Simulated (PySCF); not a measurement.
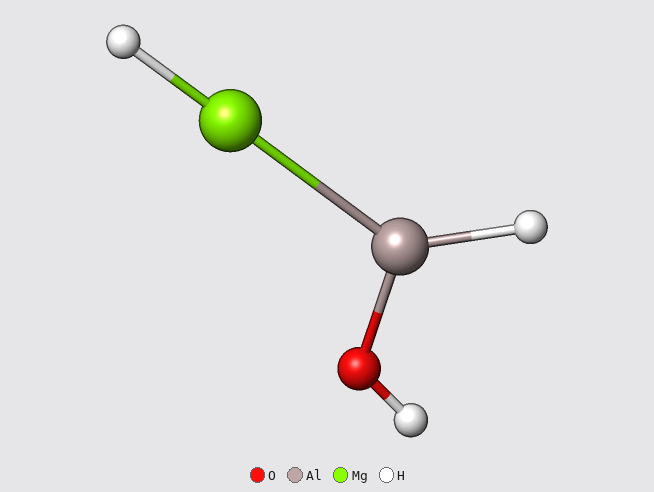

Computed geometry: PBE0-D4/def2-TZVP optimisation. No frequency run is at hand to confirm it as a minimum. Level of theory: RHF-CCSD(T), frozen core/def2-TZVPP, density fitting (PySCF 2.14.0).

Question: Estimate the T1 diagnostic.

Answer: 0.011.

Time and hardware: the CCSD(T)/def2-TZVPP run behind this (6 atoms in its input) took 1.7 min on 2 threads of virtual AMD Turin. The host was shared, so the time is rough.
